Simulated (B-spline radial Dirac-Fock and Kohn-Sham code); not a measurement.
Atomic Bh. The calculation used Dirac partial waves in the static Dirac–Fock field with Furness–McCarthy exchange, no polarisation or absorption (a radial B-spline solver).

A figure with this caption is to be made: «Differential cross section for elastic electron scattering and the Sherman function against angle at 19.9 keV, computed at the marked angles.» What will it show?

At 19.9 keV the cross section is 505 bohr²/sr at 0°, 0.0034 at 90° and 0.0076 at 180°, with a minimum near 105°; among the marked angles the Sherman function is largest in size at 120° (−0.54), though it can peak far more sharply between them at a deep minimum; the integral is 2.77 bohr².

The computed plot:

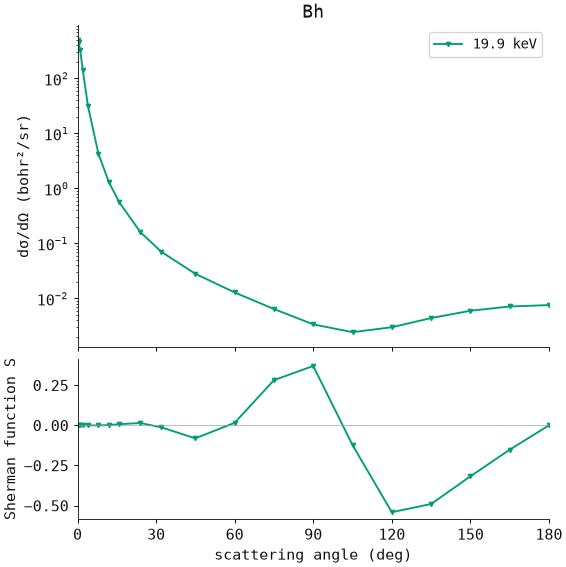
